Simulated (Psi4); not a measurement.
# AlI (iodoaluminum) at TPSS/def2-TZVPPD (core potential)

Aim: the vertical ionisation energy of AlI (iodoaluminum) at TPSS/def2-TZVPPD (core potential), from 2 runs. 

Program for the calculation: Psi4 1.11.

10 further runs of the same task are left out: 9 that didn't finish, 1 set aside as unsound or not needed.

**1. The molecule**

The species is AlI (2 atoms), meant as a singlet with charge 0. SMILES: `[Al][I]`. The bond length is the measured one.

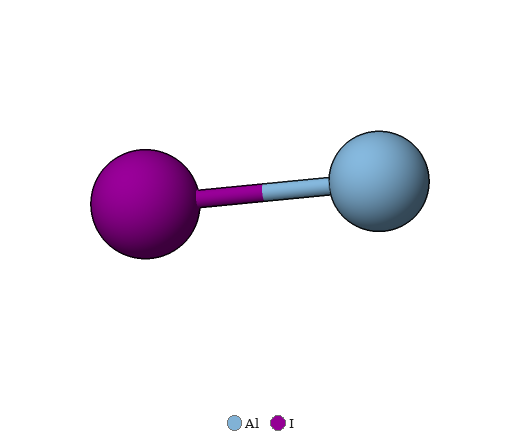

Viewed from a chosen angle; aluminium light blue, iodine purple.

**2. A single-point energy at TPSS/def2-TZVPPD (core potential)**

The input, run.py:

```python
import psi4

psi4.set_memory(1600000000)
psi4.set_num_threads(1)
psi4.core.set_output_file('output.dat', False)

m = psi4.geometry("""
0 1
Al
I 1 2.537102
symmetry c1
""")

psi4.set_options({
    'basis': 'def2-TZVPPD',
    'puream': True,
    'e_convergence': 1e-09,
    'd_convergence': 1e-08,
    'scf_type': 'pk',
    'dft_radial_points': 99,
    'dft_spherical_points': 590,
})

energy_value = psi4.energy("tpss", molecule=m)
print(f'total energy {energy_value:.8f} hartree = {energy_value * 27.211386:.5f} eV')
```

The run is started by

```bash
python run.py
```

output.dat:

```text
[...]
    !!!  WARNING: ECP capability is in beta. Please check occupations closely.  !!!
[...]
  Running in c1 symmetry.
[...]
  Nuclear repulsion =   67.787023725396139
[...]
  Multiplicity = 1
[...]
  Nalpha       = 19
  Nbeta        = 19
[...]
    Number of basis functions: 107
[...]
   @RKS iter   1:  -539.25494691638858   -1.46548e+00   1.15114e-02 DIIS/ADIIS
[...]
   @RKS iter  13:  -540.09279129561764   -7.33280e-11   8.39653e-09 DIIS
[...]
    Orbital Energies [Eh]
    ---------------------
    Doubly Occupied:
       1A    -55.656753     2A     -6.635381     3A     -4.686580
       4A     -4.684506     5A     -4.684506     6A     -4.016940
       7A     -2.587112     8A     -2.587112     9A     -2.582918
      10A     -1.802914    11A     -1.801806    12A     -1.801806
      13A     -1.799899    14A     -1.799897    15A     -0.633130
      16A     -0.339187    17A     -0.250203    18A     -0.250203
      19A     -0.217590
[...]
  @RKS Final Energy:  -540.09279129561764
   => Energetics <=
    Nuclear Repulsion Energy =             67.7870237253961392
    One-Electron Energy =                -990.4136960121763877
    Two-Electron Energy =                 423.2704088696598319
    DFT Exchange-Correlation Energy =     -40.7365278784971636
    Empirical Dispersion Energy =           0.0000000000000000
    VV10 Nonlocal Energy =                  0.0000000000000000
    Total Energy =                       -540.0927912956176442
[...]
 Multipole Moments:
 ------------------------------------------------------------------------------------
     Multipole            Electronic (a.u.)      Nuclear  (a.u.)        Total (a.u.)
 ------------------------------------------------------------------------------------
 L = 1.  Multiply by 2.5417464519 to convert [e a0] to [Debye]
 Dipole X            :         -0.0000005            0.0000000           -0.0000005
 Dipole Y            :          0.0000021            0.0000000            0.0000021
 Dipole Z            :         29.8060122          -30.3836614           -0.5776492
 Magnitude           :                                                    0.5776492
[...]
```

On the terminal:

```text
total energy -540.09279130 hartree = -14696.67342 eV
```

It took 26 s on 1 thread of Intel Xeon Platinum 8259CL at 2.50GHz (Skylake/Cascade Lake), shared host; peak memory 0.63 GiB.

**3. The doublet cation: energy and gradient at UTPSS/def2-TZVPPD (core potential)**

The input, run_ase.py:

```python
import numpy as np
from ase.calculators.psi4 import Psi4
from ase import Atoms

a = Atoms(['Al', 'I'], positions=[
    [0.000000, 0.000000, 0.000000],
    [0.000000, 0.000000, 2.537102],
])
calc = Psi4(atoms=a, method='tpss', basis='def2-TZVPPD', memory='1600MB', num_threads=1, charge=1, multiplicity=2, label='ali', reference='uks')
calc.psi4.set_options({'puream': True, 'e_convergence': 1e-09, 'd_convergence': 1e-08, 'scf_type': 'pk', 'dft_radial_points': 99, 'dft_spherical_points': 590, 'maxiter': 100})
a.calc = calc

forces = a.get_forces()
print(f'energy: {a.get_potential_energy():.6f} eV')
print('forces / eV A^-1')
print(np.round(forces, 5))
```

The run is started by

```bash
python run_ase.py
```

ali.dat:

```text
[...]
    !!!  WARNING: ECP capability is in beta. Please check occupations closely.  !!!
[...]
  Running in c1 symmetry.
[...]
  Nuclear repulsion =   67.787023725396139
[...]
  Multiplicity = 2
[...]
  Nalpha       = 19
  Nbeta        = 18
[...]
    Number of basis functions: 107
[...]
   @UKS iter   1:  -538.99868931655283   -1.20922e+00   1.08294e-02 DIIS/ADIIS
[...]
   @UKS iter  15:  -539.77610484773004   -3.52429e-11   5.36588e-09 DIIS
[...]
   @S^2 Observed:                7.555044956E-01
[...]
    Orbital Energies [Eh]
    ---------------------
    Alpha Occupied:
       1A    -55.947679     2A     -6.867064     3A     -4.924266
       4A     -4.913036     5A     -4.913036     6A     -4.303820
       7A     -2.873977     8A     -2.873977     9A     -2.870719
      10A     -2.039423    11A     -2.035763    12A     -2.035763
      13A     -2.026355    14A     -2.026354    15A     -0.858342
      16A     -0.579317    17A     -0.469923    18A     -0.459451
      19A     -0.459451
    Alpha Virtual:
      20A     -0.320119    21A     -0.320119    22A     -0.237481
      23A     -0.150409    24A     -0.123501    25A     -0.123501
[...]
  @UKS Final Energy:  -539.77610484773004
   => Energetics <=
    Nuclear Repulsion Energy =             67.7870237253961392
    One-Electron Energy =                -981.1657300053736890
    Two-Electron Energy =                 414.0956395981349942
    DFT Exchange-Correlation Energy =     -40.4930381658875049
    Empirical Dispersion Energy =           0.0000000000000000
    VV10 Nonlocal Energy =                  0.0000000000000000
    Total Energy =                       -539.7761048477300392
[...]
 Multipole Moments:
 ------------------------------------------------------------------------------------
     Multipole            Electronic (a.u.)      Nuclear  (a.u.)        Total (a.u.)
 ------------------------------------------------------------------------------------
 L = 1.  Multiply by 2.5417464519 to convert [e a0] to [Debye]
 Dipole X            :          0.0000000            0.0000000            0.0000000
 Dipole Y            :         -0.0000000            0.0000000           -0.0000000
 Dipole Z            :         27.4265805          -30.3836614           -2.9570809
 Magnitude           :                                                    2.9570809
[...]
  -Total Gradient:
     Atom            X                  Y                   Z
    ------   -----------------  -----------------  -----------------
       1       -0.000000000105     0.000000000416    -0.020627308175
       2        0.000000000105    -0.000000000416     0.020636834353
[...]
```

On the terminal:

```text
energy: -14688.055956 eV
forces / eV A^-1
[[ 0.      -0.       1.0607 ]
 [-0.       0.      -1.06119]]
```

Wall time 50 s (1 thread of Intel Xeon Platinum 8259CL at 2.50GHz (Skylake/Cascade Lake), shared host); peak memory 0.65 GiB.

**4. Outcome**

Level: TPSS/def2-TZVPPD (core potential).

```
                                          quantity          value
                         singlet AlI: total energy  -540.09279 Eh
                        singlet AlI: dipole moment         1.47 D
                          singlet AlI: HOMO energy       -5.92 eV
                          singlet AlI: LUMO energy       -2.55 eV
                        singlet AlI: HOMO–LUMO gap        3.37 eV
                      doublet cation: total energy  -539.77610 Eh
doublet cation: HOMO energy (highest over α and β)      -12.40 eV
 doublet cation: LUMO energy (lowest over α and β)      -11.34 eV
                              doublet cation: ⟨S²⟩          0.756
          doublet cation: largest force on an atom     1.061 eV/Å
vertical ionisation energy (to the doublet cation)       8.617 eV
```

In words: Removing an electron at fixed nuclei costs 8.62 eV (199 kcal/mol). The negative HOMO energy of the first species, 5.92 eV, lies 2.70 eV below that difference.
